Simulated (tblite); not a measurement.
## Geometry relaxation, with input and output: C₇H₁₂O₂Si (part 1 of 4)

The run: geometry relaxation of C₇H₁₂O₂Si. Method and program: GFN2-xTB geometry optimisation, gas phase (tblite 0.8.0).

It belongs to a series of runs on one base structure; here: H on C replaced by cPr.

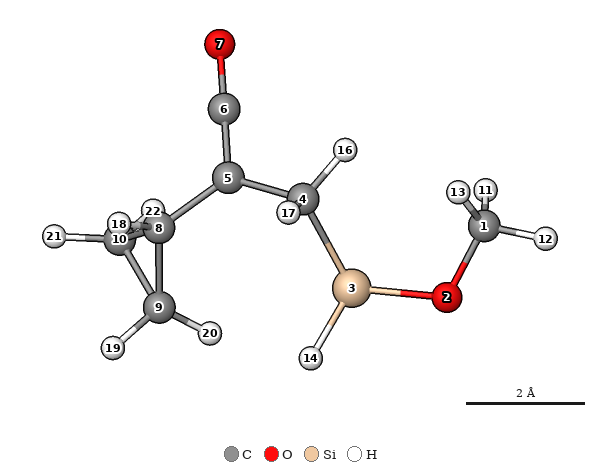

Fig. 1: The structure as given in the input (ball-and-stick view, seen at a tilt; atoms are numbered from 1 in the order of the input).

Input file:
```
{"job": {"kind": "relax", "xc": "GFN2-xTB", "basis": "xTB"}, "charge": 0, "multiplicity": 1}
C      3.562100    -0.307000    -0.447500
O      2.701100    -1.295700    -0.927300
Si     1.065100    -0.938900    -0.700800
C      0.713700     0.167500     0.734200
C     -0.625500     0.800200     0.739000
C     -0.689400     2.112900     0.718200
O     -0.757900     3.354500     0.694900
C     -1.895900     0.078200     0.735800
C     -2.287900    -0.878400    -0.345700
C     -2.960800     0.490100    -0.286300
H      3.395600     0.645100    -1.022900
H      4.590100    -0.630100    -0.665200
H      3.490000    -0.149500     0.658900
H      0.385900    -2.244000    -0.472800
H      0.557800    -0.411300    -1.983300
H      1.531800     0.895500     0.863600
H      0.768100    -0.500300     1.657300
H     -2.260600    -0.230000     1.741700
H     -3.020000    -1.665600    -0.011600
H     -1.686100    -1.090100    -1.219100
H     -3.998000     0.546500     0.121900
H     -2.589700     1.269900    -0.969300
```

The first line tells a small driver script what to run in tblite; the rest is the geometry in Å.

Launch command:
```bash
OMP_NUM_THREADS=1 python <driver script> task.json out
```

Log:
```
step      E/eV     max force
  0    -841.19352    5.612
  1    -841.39555   11.529
  2    -841.75044    4.097
  3    -841.85155    1.061
  4    -841.89050    0.515
  5    -841.92151    0.612
  6    -841.94117    0.368
  7    -841.95944    0.274
  8    -841.97328    0.270
  9    -841.98649    0.276
 10    -841.99870    0.247
 11    -842.01000    0.260
 12    -842.01978    0.216
 13    -842.02840    0.227
 14    -842.03691    0.258
 15    -842.04583    0.243
 16    -842.05351    0.197
 17    -842.05979    0.173
 18    -842.06567    0.176
 19    -842.07124    0.185
 20    -842.07577    0.173
 21    -842.07893    0.136
 22    -842.08148    0.120
 23    -842.08464    0.156
 24    -842.08857    0.150
 25    -842.09232    0.127
 26    -842.09547    0.114
 27    -842.09860    0.108
 28    -842.10198    0.141
 29    -842.10526    0.135
 30    -842.10804    0.108
 31    -842.11064    0.118
 32    -842.11402    0.125
 33    -842.11872    0.200
 34    -842.12350    0.192
 35    -842.12672    0.108
 36    -842.12867    0.094
 37    -842.13022    0.093
 38    -842.13182    0.116
 39    -842.13330    0.099
 40    -842.13449    0.066
 41    -842.13558    0.065
 42    -842.13681    0.070
 43    -842.13818    0.088
 44    -842.13948    0.072
 45    -842.14071    0.089
 46    -842.14203    0.103
 47    -842.14368    0.107
 48    -842.14567    0.118
 49    -842.14754    0.109
 50    -842.14892    0.078
 51    -842.15018    0.086
 52    -842.15150    0.090
 53    -842.15301    0.104
 54    -842.15442    0.088
 55    -842.15548    0.076
 56    -842.15619    0.063
 57    -842.15681    0.054
 58    -842.15747    0.057
 59    -842.15823    0.068
 60    -842.15898    0.070
 61    -842.15967    0.061
 62    -842.16036    0.051
 63    -842.16108    0.056
 64    -842.16171    0.062
 65    -842.16225    0.055
 66    -842.16268    0.044
 67    -842.16304    0.039
 68    -842.16334    0.038
 69    -842.16361    0.031
 70    -842.16383    0.032
 71    -842.16404    0.031
 72    -842.16423    0.026
 73    -842.16440    0.031
 74    -842.16455    0.030
 75    -842.16470    0.027
 76    -842.16489    0.030
 77    -842.16514    0.040
 78    -842.16549    0.054
 79    -842.16592    0.053
 80    -842.16638    0.045
 81    -842.16682    0.045
 82    -842.16725    0.048
 83    -842.16771    0.062
 84    -842.16825    0.059
 85    -842.16890    0.060
 86    -842.16970    0.058
 87    -842.17073    0.072
 88    -842.17196    0.089
 89    -842.17356    0.107
 90    -842.17505    0.110
 91    -842.17706    0.089
 92    -842.17865    0.098
 93    -842.18133    0.129
 94    -842.18195    0.202
 95    -842.18584    0.127
 96    -842.18777    0.105
 97    -842.18970    0.087
 98    -842.19050    0.067
 99    -842.19139    0.050
100    -842.19300    0.089
101    -842.19364    0.075
102    -842.19460    0.067
103    -842.19559    0.068
104    -842.19600    0.070
105    -842.19658    0.177
106    -842.19700    0.132
107    -842.19736    0.055
108    -842.19773    0.058
109    -842.19788    0.060
110    -842.19838    0.068
111    -842.19917    0.045
112    -842.20013    0.061
113    -842.20084    0.085
114    -842.20171    0.088
115    -842.20262    0.053
116    -842.20019    0.175
117    -842.20327    0.037
118    -842.20348    0.028
119    -842.20383    0.040
120    -842.20396    0.031
121    -842.20425    0.033
122    -842.20435    0.029
123    -842.20446    0.019
124    -842.20457    0.018
125    -842.20461    0.021
126    -842.20467    0.023
127    -842.20476    0.026
128    -842.20487    0.023
129    -842.20499    0.020
130    -842.20509    0.021
131    -842.20518    0.020
132    -842.20530    0.027
133    -842.20542    0.022
134    -842.20555    0.025
135    -842.20568    0.023
136    -842.20582    0.024
137    -842.20596    0.020
138    -842.20609    0.025
139    -842.20623    0.022
140    -842.20636    0.025
141    -842.20646    0.021
142    -842.20652    0.015
143    -842.20656    0.014
144    -842.20659    0.012
145    -842.20662    0.010
```

Trajectory as extended XYZ (Å, eV, eV/Å), 37 of the 146 frames kept, from step=0 to step=145:
```
22
Properties=species:S:1:pos:R:3:forces:R:3 step=0 energy=-841.19352
C     3.5621   -0.3070   -0.4475    0.9140   0.5820  -0.2750
O     2.7011   -1.2957   -0.9273   -1.6510   0.6170   0.8450
Si    1.0651   -0.9389   -0.7008    0.4870  -1.9770  -1.8540
C     0.7137    0.1675    0.7342    0.7470  -0.5330   2.0930
C    -0.6255    0.8002    0.7390    0.2830   2.2320  -0.1710
C    -0.6894    2.1129    0.7182   -0.2670   4.5940  -0.1060
O    -0.7579    3.3545    0.6949    0.3420  -5.6000   0.1160
C    -1.8959    0.0782    0.7358   -1.2150  -0.7600   0.2930
C    -2.2879   -0.8784   -0.3457   -1.8260   0.0840  -0.0610
C    -2.9608    0.4901   -0.2863    0.3830  -0.1960   1.0200
H     3.3956    0.6451   -1.0229    0.1630  -0.5720   0.7700
H     4.5901   -0.6301   -0.6652   -0.1670   0.0060   0.0610
H     3.4900   -0.1495    0.6589   -0.0590  -0.0170  -0.9040
H     0.3859   -2.2440   -0.4728    0.4790   0.2900  -0.0330
H     0.5578   -0.4113   -1.9833    0.1940   0.1660   0.1770
H     1.5318    0.8955    0.8636   -0.5440   0.0350  -0.0240
H     0.7681   -0.5003    1.6573    0.0000   0.6740  -0.7230
H    -2.2606   -0.2300    1.7417    0.2800   0.3490  -0.6140
H    -3.0200   -1.6656   -0.0116    1.2350   0.5120  -0.5380
H    -1.6861   -1.0901   -1.2191   -0.0720  -0.0880   0.4110
H    -3.9980    0.5465    0.1219    1.0120   0.1450  -0.8170
H    -2.5897    1.2699   -0.9693   -0.7180  -0.5450   0.3370
22
Properties=species:S:1:pos:R:3:forces:R:3 step=4 energy=-841.89050
C     3.5814   -0.2987   -0.4558    0.1260  -0.0460  -0.0800
O     2.6641   -1.2690   -0.8919   -0.1640   0.1040   0.2870
Si    1.0630   -0.9862   -0.7431   -0.1920  -0.0040  -0.0330
C     0.7239    0.1509    0.7658   -0.0470  -0.1280  -0.0830
C    -0.6208    0.8367    0.7352    0.0600   0.3100  -0.0440
C    -0.6905    2.1382    0.7167    0.0650  -0.5110  -0.0120
O    -0.7536    3.3058    0.6958    0.0210   0.0630  -0.0060
C    -1.9073    0.0708    0.7399    0.0660  -0.0050   0.0320
C    -2.3339   -0.8647   -0.3588   -0.1350   0.1210   0.0460
C    -2.9509    0.4914   -0.2539    0.0050   0.0970   0.1850
H     3.4034    0.6332   -0.9956    0.1210   0.1080   0.1700
H     4.5921   -0.6365   -0.6676    0.0690  -0.1700  -0.1050
H     3.4896   -0.1472    0.6240    0.0590   0.1040  -0.1370
H     0.4044   -2.2469   -0.4740    0.1800  -0.3280  -0.0140
H     0.5644   -0.4002   -1.9828    0.0490   0.1920  -0.1020
H     1.5152    0.9000    0.8654   -0.1990  -0.0040  -0.0040
H     0.7682   -0.4856    1.6531    0.0020   0.0690   0.1300
H    -2.2532   -0.2188    1.7301    0.0800   0.0980  -0.0160
H    -2.9834   -1.6641   -0.0293    0.2340  -0.1840  -0.1430
H    -1.6947   -1.0917   -1.1955   -0.0320   0.0160   0.1170
H    -3.9702    0.5557    0.0909   -0.0770   0.1570  -0.1790
H    -2.6217    1.2463   -0.9548   -0.2900  -0.0610  -0.0080
22
Properties=species:S:1:pos:R:3:forces:R:3 step=8 energy=-841.97328
C     3.5977   -0.3026   -0.4647   -0.0540   0.0360   0.0890
O     2.6361   -1.2525   -0.8430    0.0630   0.0120  -0.0480
Si    1.0290   -0.9943   -0.7513    0.0780  -0.0710   0.0170
C     0.7119    0.1309    0.7634   -0.0610   0.0050   0.0720
C    -0.6151    0.8311    0.7271   -0.1390  -0.0350  -0.0060
C    -0.6803    2.1247    0.7127    0.0030   0.2700  -0.0150
O    -0.7478    3.2952    0.6945    0.0460  -0.1740  -0.0170
C    -1.9032    0.0765    0.7437   -0.2030   0.0770   0.0100
C    -2.3463   -0.8511   -0.3511    0.0600  -0.0630   0.0030
C    -2.9604    0.5061   -0.2283   -0.1630  -0.1020  -0.1900
H     3.4315    0.6518   -0.9701    0.1040  -0.0590  -0.1070
H     4.5998   -0.6729   -0.6914   -0.1740  -0.0740  -0.0670
H     3.5109   -0.1262    0.6069    0.2120   0.0210   0.1210
H     0.4468   -2.3065   -0.4818    0.1820  -0.0050  -0.1220
H     0.5744   -0.3630   -1.9987    0.0260   0.0250   0.0960
H     1.4819    0.8978    0.8596    0.0560  -0.0270  -0.0950
H     0.7665   -0.4722    1.6739   -0.0270  -0.0430   0.0300
H    -2.2371   -0.2010    1.7365    0.0050   0.0110   0.1120
H    -2.9430   -1.7000   -0.0514   -0.0070   0.0000   0.0660
H    -1.6987   -1.0811   -1.1776    0.0590   0.1600  -0.0730
H    -3.9928    0.5860    0.0667   -0.0680  -0.0040   0.1440
H    -2.6724    1.2425   -0.9620    0.0020   0.0390  -0.0170
22
Properties=species:S:1:pos:R:3:forces:R:3 step=12 energy=-842.01978
C     3.6034   -0.2992   -0.4541    0.1150  -0.0260  -0.0410
O     2.6326   -1.2385   -0.8192    0.0220   0.0440   0.0680
Si    1.0253   -1.0047   -0.7463    0.0400   0.0750   0.0700
C     0.6874    0.1186    0.7719   -0.0500  -0.0120  -0.0600
C    -0.6391    0.8297    0.7216    0.0110   0.0820   0.0280
C    -0.6748    2.1252    0.7074   -0.0820  -0.1130  -0.0010
O    -0.7326    3.2927    0.6878    0.0620   0.1710  -0.0360
C    -1.9409    0.0954    0.7472    0.0970  -0.0460  -0.0100
C    -2.3475   -0.8509   -0.3460   -0.1100   0.0800  -0.0500
C    -2.9998    0.4948   -0.2434    0.0310   0.0630   0.1660
H     3.4715    0.6509   -0.9782   -0.0330  -0.0460  -0.0200
H     4.5713   -0.7151   -0.7217    0.1340  -0.0240   0.0150
H     3.5741   -0.1087    0.6228    0.0490  -0.0440  -0.0620
H     0.5172   -2.3513   -0.5182    0.0600   0.0110  -0.1090
H     0.5871   -0.3344   -1.9830    0.0010  -0.0430   0.1200
H     1.4674    0.8843    0.8333   -0.0520  -0.0850  -0.0140
H     0.7565   -0.4710    1.6927   -0.0740   0.0250  -0.0470
H    -2.2318   -0.1842    1.7586   -0.1650   0.0370  -0.1350
H    -2.9168   -1.7222   -0.0516    0.0140   0.0660  -0.0040
H    -1.6879   -1.0357   -1.1795   -0.0210   0.0660   0.0750
H    -4.0247    0.5990    0.0818    0.0180  -0.1590  -0.0140
H    -2.7082    1.2445   -0.9698   -0.0650  -0.1230   0.0600
22
Properties=species:S:1:pos:R:3:forces:R:3 step=16 energy=-842.05351
C     3.6377   -0.3035   -0.4554    0.0580  -0.0410  -0.0440
O     2.6381   -1.2203   -0.7806    0.0560  -0.1300   0.0530
Si    1.0335   -1.0058   -0.7279    0.0090  -0.0720  -0.0410
C     0.6528    0.1092    0.7710    0.0090   0.0600   0.0560
C    -0.6612    0.8411    0.7230   -0.0290  -0.0140  -0.0080
C    -0.6881    2.1359    0.7013    0.0730   0.1500  -0.0170
O    -0.7026    3.3069    0.6726    0.0040  -0.0720  -0.0210
C    -1.9572    0.1040    0.7487   -0.0650   0.0580   0.0700
C    -2.3653   -0.8348   -0.3484    0.1570  -0.0520   0.1070
C    -3.0291    0.4962   -0.2218   -0.0590  -0.0080  -0.0770
H     3.5010    0.6379   -0.9916    0.0520   0.0060   0.0060
H     4.5833   -0.7557   -0.7447    0.1580   0.0560   0.0020
H     3.6445   -0.1046    0.6203    0.0330   0.0020  -0.0530
H     0.5942   -2.3835   -0.5798   -0.0360  -0.0030  -0.0330
H     0.5958   -0.3181   -1.9426   -0.0490   0.0410  -0.0830
H     1.4468    0.8564    0.8090    0.0330   0.0810   0.0830
H     0.7255   -0.4658    1.6980   -0.0970  -0.0100   0.0160
H    -2.2714   -0.1641    1.7504   -0.0740  -0.0620   0.0680
H    -2.8954   -1.7257   -0.0527   -0.0710  -0.0160  -0.0370
H    -1.6842   -0.9797   -1.1680   -0.0290  -0.0480  -0.0760
H    -4.0542    0.5684    0.0985   -0.0780  -0.0660   0.0700
H    -2.7548    1.2248   -0.9657   -0.0560   0.1420  -0.0400
22
Properties=species:S:1:pos:R:3:forces:R:3 step=20 energy=-842.07577
C     3.6729   -0.3172   -0.4656   -0.0050  -0.0230   0.0250
O     2.6573   -1.2362   -0.7487    0.0320   0.0100  -0.0140
Si    1.0476   -1.0107   -0.7235    0.0610   0.0550  -0.0220
C     0.6355    0.1139    0.7752    0.0090  -0.0330  -0.0330
C    -0.6791    0.8544    0.7257    0.0000   0.0260   0.0200
C    -0.6843    2.1511    0.6943   -0.0040  -0.0990  -0.0130
O    -0.6819    3.3204    0.6569    0.0210   0.0470  -0.0230
C    -1.9791    0.1200    0.7612   -0.0130  -0.0090  -0.0240
C    -2.3563   -0.8297   -0.3356   -0.1340   0.0400  -0.1020
C    -3.0536    0.4922   -0.2191   -0.0090  -0.0220   0.0040
H     3.5274    0.6248   -1.0016    0.0390  -0.0770  -0.0350
H     4.6259   -0.7633   -0.7560   -0.0510   0.0310  -0.0290
H     3.6941   -0.1046    0.6063    0.0520   0.0120   0.0100
H     0.6275   -2.3996   -0.6249   -0.0410   0.0400   0.0140
H     0.5919   -0.3057   -1.9304    0.0560  -0.0160  -0.0080
H     1.4393    0.8548    0.8179   -0.0580   0.0200   0.1240
H     0.6834   -0.4641    1.7022   -0.0200   0.0080   0.0020
H    -2.3145   -0.1635    1.7552    0.0810   0.0430   0.0150
H    -2.8972   -1.7237   -0.0609    0.0410   0.0220  -0.0120
H    -1.6890   -0.9582   -1.1720    0.0030  -0.0490   0.0610
H    -4.0795    0.5282    0.1198    0.0600  -0.0070  -0.0590
H    -2.7985    1.2360   -0.9626   -0.1200  -0.0200   0.1000
22
Properties=species:S:1:pos:R:3:forces:R:3 step=24 energy=-842.08857
C     3.6967   -0.3287   -0.4665    0.0390   0.0370  -0.0220
O     2.6745   -1.2439   -0.7276   -0.0160   0.0160   0.0130
Si    1.0667   -1.0052   -0.7241   -0.0260   0.0200   0.0570
C     0.6220    0.1115    0.7764   -0.0230   0.0380   0.0720
C    -0.6924    0.8593    0.7265   -0.0110  -0.0610  -0.1020
C    -0.6825    2.1548    0.6843   -0.0240   0.0800  -0.0330
O    -0.6620    3.3253    0.6408    0.0150  -0.1010  -0.0080
C    -1.9953    0.1265    0.7617    0.0320  -0.0200  -0.0190
C    -2.3723   -0.8201   -0.3435    0.1110  -0.0610   0.0750
C    -3.0762    0.4882   -0.2134   -0.0490   0.0490   0.0260
H     3.5556    0.6019   -1.0178   -0.0410   0.0430  -0.0290
H     4.6435   -0.7697   -0.7743    0.0330  -0.0960  -0.0080
H     3.7433   -0.0997    0.6012    0.0040  -0.0060   0.0000
H     0.6445   -2.3988   -0.6516   -0.0210   0.1000   0.0330
H     0.6074   -0.2975   -1.9273    0.0860   0.0030  -0.0220
H     1.4179    0.8581    0.8544   -0.0010  -0.0040   0.0410
H     0.6509   -0.4634    1.7057   -0.0080  -0.0760  -0.0190
H    -2.3189   -0.1513    1.7619    0.0490  -0.0070  -0.0370
H    -2.8904   -1.7244   -0.0689   -0.0690  -0.0320   0.0200
H    -1.6886   -0.9531   -1.1634    0.0230   0.0210  -0.0450
H    -4.0974    0.5023    0.1239   -0.1340  -0.0180   0.0660
H    -2.8573    1.2474   -0.9447    0.0300   0.0750  -0.0580
```

Time and hardware: the GFN2-xTB geometry optimisation behind this (22 atoms in its input) took 2.4 s on one thread of Arm Neoverse N1, with a peak memory of 0.18 GiB. The host was shared with other jobs.
